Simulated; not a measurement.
**GeH3F: geometry relaxation**

The run: geometry relaxation of GeH3F, SMILES [F][GeH3]. Method and program: PBE/pc-1, RKS.

The geometry comes from this level: PBE0-D4/def2-TZVP. Figures and captions count atoms from 1; the log counts them from 0 in places.

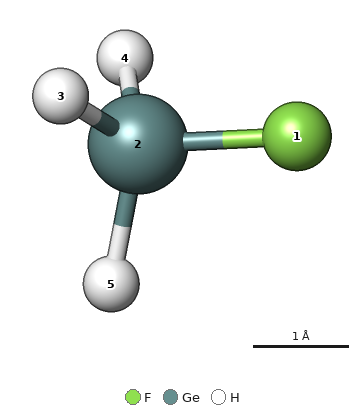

The starting structure (ball-and-stick view, seen at a tilt; atoms are numbered from 1 in the order of the input). Sticks mark near contacts.

### The input
```yaml
crystal:
  periodic: [false, false, false]
  atoms:
    - symbol: F
      position_ang: [-1.046500, 0.474300, 1.162200]
    - symbol: Ge
      position_ang: [0.068200, -0.041600, -0.072800]
    - symbol: H
      position_ang: [1.331000, -0.512000, 0.658600]
    - symbol: H
      position_ang: [-0.627800, -1.178000, -0.831200]
    - symbol: H
      position_ang: [0.325100, 1.183600, -0.958100]
basis:
  gaussian:
    orbitals: pc-1.json
relax:
  f_tol: 0.002
hamiltonian:
  xc: {name: PBE}
```

Run on 1 thread of Arm Neoverse V2, 24 GiB of memory available, shared host.

Launched with:
```bash
dft run job.yaml --threads 1 --pin off --max-ram 3480MiB --events-out events.jsonl --progress --plain --runs-dir runs
```

### The program's output
```
The last accepted step is kept in runs//last_step.txt (removed where the run ends without a failure and the disk answers)
Functional definition: PBE
  name "PBE"
  parameter kappa = 0.804
  parameter beta = 0.06672455060314922
  exchange = pbe_x(kappa = kappa, mu = beta*pi^2/3)
  correlation = pbe_c(beta = beta)
678 factors; their error is unknown
mean field evaluation 1: about -59268.6980 eV, gradient 3.5e1 eV
mean field evaluation 2: about -59259.4889 eV, gradient 8.5e1 eV
mean field evaluation 4: about -59270.6951 eV, gradient 1.6e0 eV
mean field evaluation 8: about -59270.6683 eV, gradient 2.1e-2 eV
mean field -59270.66832835 eV, -2178.1568859648 hartree, gradient 6.6e-5 eV, S^2 0.000000; 0 other end points of the search recorded, 0 dependent functions left out
the calculation of the forces begins
reference -59270.66835919 eV, -2178.1568870982 hartree; 22, 22 occupied and 34, 34 virtual orbitals, 678 factors
relax step   1: F+E_penalty+E_count = -59270.66832835 eV  Δ(F+E_penalty+E_count) = +0.000e0 eV  max|allowed force component| = 1.003e0 eV/Å  Δτ_max = 0.0000 Å  (21 SCF iters, accepted)
these checks for a lower state are left out or cut short: starts, cluster_reference, orbital_swaps, neighbouring_geometries, increment
678 factors; their error is unknown
mean field evaluation 16: about -59270.6987 eV, gradient 3.7e-2 eV
mean field -59270.69872144 eV, -2178.1580028904 hartree, gradient 3.8e-5 eV, S^2 0.000000; 0 other end points of the search recorded, 0 dependent functions left out
the calculation of the forces begins
reference -59270.69875240 eV, -2178.1580040282 hartree; 22, 22 occupied and 34, 34 virtual orbitals, 678 factors
relax step   2: F+E_penalty+E_count = -59270.69872144 eV  Δ(F+E_penalty+E_count) = -3.039e-2 eV  max|allowed force component| = 4.475e-1 eV/Å  Δτ_max = 0.0284 Å  (22 SCF iters, accepted)
these checks for a lower state are left out or cut short: starts, cluster_reference, orbital_swaps, neighbouring_geometries, increment
678 factors; their error is unknown
mean field -59270.70621127 eV, -2178.1582781365 hartree, gradient 3.8e-5 eV, S^2 0.000000; 0 other end points of the search recorded, 0 dependent functions left out
the calculation of the forces begins
reference -59270.70624228 eV, -2178.1582792762 hartree; 22, 22 occupied and 34, 34 virtual orbitals, 678 factors
relax step   3: F+E_penalty+E_count = -59270.70621127 eV  Δ(F+E_penalty+E_count) = -7.490e-3 eV  max|allowed force component| = 5.687e-2 eV/Å  Δτ_max = 0.0117 Å  (22 SCF iters, accepted)
these checks for a lower state are left out or cut short: starts, cluster_reference, orbital_swaps, neighbouring_geometries, increment
678 factors; their error is unknown
mean field -59270.70632608 eV, -2178.1582823556 hartree, gradient 6.1e-5 eV, S^2 0.000000; 0 other end points of the search recorded, 0 dependent functions left out
the calculation of the forces begins
reference -59270.70635709 eV, -2178.1582834954 hartree; 22, 22 occupied and 34, 34 virtual orbitals, 678 factors
relax step   4: F+E_penalty+E_count = -59270.70632608 eV  Δ(F+E_penalty+E_count) = -1.148e-4 eV  max|allowed force component| = 4.947e-4 eV/Å  Δτ_max = 0.0014 Å  (17 SCF iters, accepted)
678 factors; their error is unknown
mean field evaluation 32: about -59270.6508 eV, gradient 5.1e0 eV
```

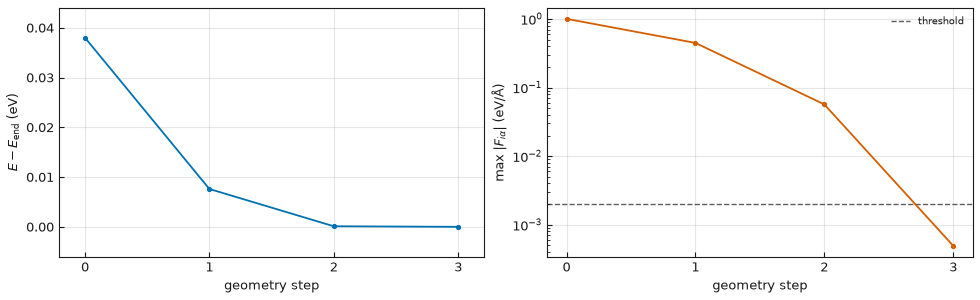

Progress of the relaxation, step by step (the first geometry is step 0 here and step 1 in the log).

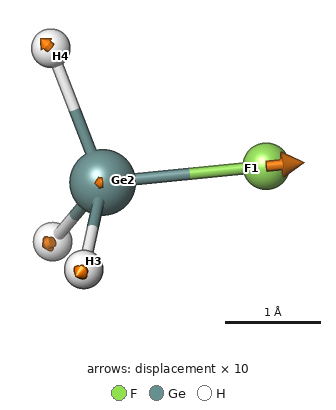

The starting structure with the displacements as orange arrows, magnified 10 times (ball-and-stick view, seen at a tilt). The two geometries are laid on each other by the best rigid fit. After 3 geometry steps the energy has fallen by 0.038 eV. Largest force component: 1 eV/Å at the start, 0.00049 eV/Å at the end. F1 moves most after the best rigid fit: 0.041 Å. Largest moves by element: F 0.041 Å, H 0.016 Å, Ge 0.009 Å. Among the contacts that change: F1–Ge2 1.742 → 1.793 Å, Ge2–H3 1.533 → 1.545 Å. (Atoms are counted from 1 in the order of the input.)

```
mean field -59270.70632608 eV, -2178.1582823556 hartree, gradient 6.1e-5 eV, S^2 0.000000; 1 other end points of the search recorded, 0 dependent functions left out
the calculation of the forces begins
reference -59270.70635709 eV, -2178.1582834954 hartree; 22, 22 occupied and 34, 34 virtual orbitals, 678 factors
Total energy: -59270.70635709 eV, -2178.1582834954 hartree
Atom 0 at    -1.073023     0.486655     1.191568 Å, force     0.000070     0.000003    -0.000115 eV/Å
Atom 1 at     0.074179    -0.044442    -0.079371 Å, force    -0.000270     0.000022     0.000406 eV/Å
Atom 2 at     1.345747    -0.517883     0.659242 Å, force     0.000495    -0.000115     0.000312 eV/Å
Atom 3 at    -0.628646    -1.189132    -0.842471 Å, force    -0.000329    -0.000363    -0.000314 eV/Å
Atom 4 at     0.331743     1.191101    -0.970267 Å, force     0.000034     0.000452    -0.000289 eV/Å
Dipole moment:     0.303213    -0.140362    -0.335928 e Å
```

### Trajectory as extended XYZ (Å, eV, eV/Å), 4 frames, from step=1 to step=4
```
5
Properties=species:S:1:pos:R:3:forces:R:3 step=1 energy=-59270.66833
F    -1.0465    0.4743    1.1622   -0.9057   0.4196   1.0033
Ge    0.0682   -0.0416   -0.0728    0.7485  -0.3479  -0.8290
H     1.3310   -0.5120    0.6586    0.1854  -0.0701   0.0811
H    -0.6278   -1.1780   -0.8312   -0.0779  -0.1592  -0.1193
H     0.3251    1.1836   -0.9581    0.0497   0.1576  -0.1361
5
Properties=species:S:1:pos:R:3:forces:R:3 step=2 energy=-59270.69872
F    -1.0647    0.4828    1.1823   -0.3910   0.1809   0.4333
Ge    0.0669   -0.0411   -0.0713    0.4037  -0.1868  -0.4475
H     1.3427   -0.5167    0.6567    0.0161  -0.0052   0.0261
H    -0.6263   -1.1861   -0.8408   -0.0242  -0.0190  -0.0045
H     0.3314    1.1874   -0.9682   -0.0045   0.0301  -0.0074
5
Properties=species:S:1:pos:R:3:forces:R:3 step=3 energy=-59270.70621
F    -1.0722    0.4863    1.1906   -0.0408   0.0190   0.0451
Ge    0.0733   -0.0440   -0.0784    0.0515  -0.0240  -0.0569
H     1.3462   -0.5181    0.6597   -0.0135   0.0053  -0.0066
H    -0.6291   -1.1897   -0.8427    0.0062   0.0121   0.0084
H     0.3318    1.1918   -0.9706   -0.0035  -0.0123   0.0100
5
Properties=species:S:1:pos:R:3:forces:R:3 step=4 energy=-59270.70633
F    -1.0730    0.4867    1.1916    0.0001   0.0000  -0.0001
Ge    0.0742   -0.0444   -0.0794   -0.0003   0.0000   0.0004
H     1.3457   -0.5179    0.6592    0.0005  -0.0001   0.0003
H    -0.6286   -1.1891   -0.8425   -0.0003  -0.0004  -0.0003
H     0.3317    1.1911   -0.9703    0.0000   0.0005  -0.0003
```

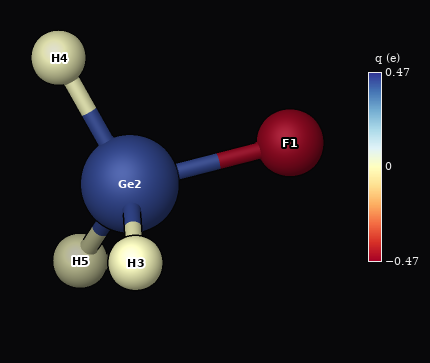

Mulliken charges, as the colour of each atom (ball-and-stick view, seen at a tilt; atoms are numbered from 1 in the order of the input). By element: F −0.45, Ge +0.43 and H +0.01 e.

### Results in brief

- outcome: converged
- total energy: −2178.158283 hartree
- basis functions: 56
- largest force: 0.001 eV/Å
- SCF solution under orbital rotations: stable
- dipole moment: 2.28 D
- wall time: 4.8 s
- peak memory: 0.1 GiB
